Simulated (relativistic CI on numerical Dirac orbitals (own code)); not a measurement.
## Relativistic CI calculation, with input and output: Nb⁵⁺

System: Nb⁵⁺.
Method: Dirac-Coulomb-Breit CI, KLI orbitals optimised for each configuration, model QED (radiative potential, 1s self-energy scaled to tabulated hydrogen-like ionisation energies), valence Slater integrals scaled by 0.7, multiplet model of core-to-valence dipole absorption in a parametric crystal field (relativistic CI on numerical Dirac orbitals, in-house).

**Summary**

| quantity | value |
| --- | --- |
| outcome | converged |
| hardware | 1 CPU thread, shared host |

**Notes**

Caveats: free-ion energies, so absolute edge positions are off by a few eV from solids.

**Input**
```
atom Nb  Z=41  charge=5  electrons=36
nucleus A=93  rms_radius_fm=4.3240
hamiltonian dirac-coulomb  breit=on  qed=on  c_scale=1
orbitals kli  potential=per-configuration
slater_scale 0.7
correlation none
mixing on
configurations
  [Ar] 3d10 4s2 4p6
  [He] 2s2 2p5 3s2 3p6 3d10 4s2 4p6 4d
end
absorption L2,3 T=300 lorentz=1.6 gauss=0.5
crystal_field Oh 10Dq=62050
```

The program writes its results to a structured record and prints no log; tables and figures of this report are taken from that record.

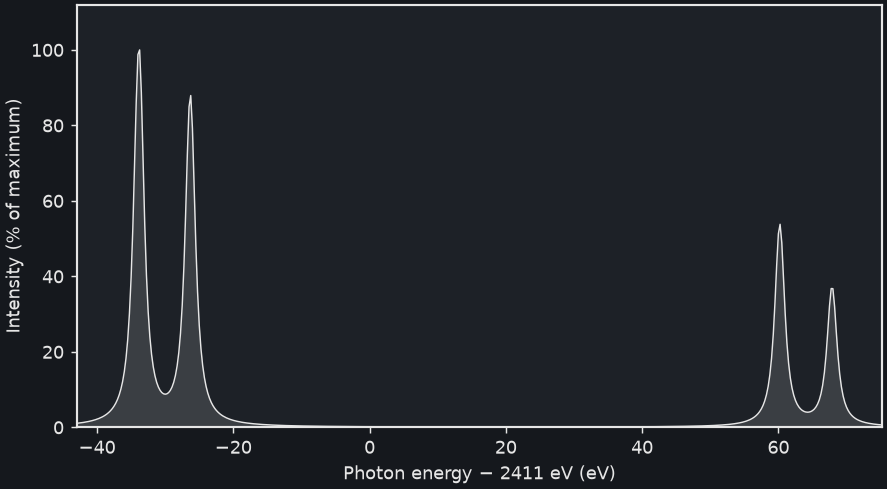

**Figure 1.** L₂,₃ X-ray absorption of Nb⁵⁺, [Kr], in a field of Oh symmetry with 10Dq = 62,050 cm⁻¹. Multiplet model: relativistic Dirac–Coulomb–Breit theory, one configuration a step, Slater integrals scaled by 0.7, 300 K, Voigt broadening (Lorentzian 1.6 eV, Gaussian 0.5 eV full widths), computed with a radial Dirac CI code. The main maxima lie at 2377.1 eV (100), 2384.7 eV (88), 2471.2 eV (54) and 2478.9 eV (37), heights in % of the largest; the centroid is at 2410.8 eV. The lower edge holds 0.68 of the intensity (branching ratio, edges parted at 2428 eV), and the core spin-orbit splitting of the orbitals is 97.7 eV. The ground state has S = 0.00.
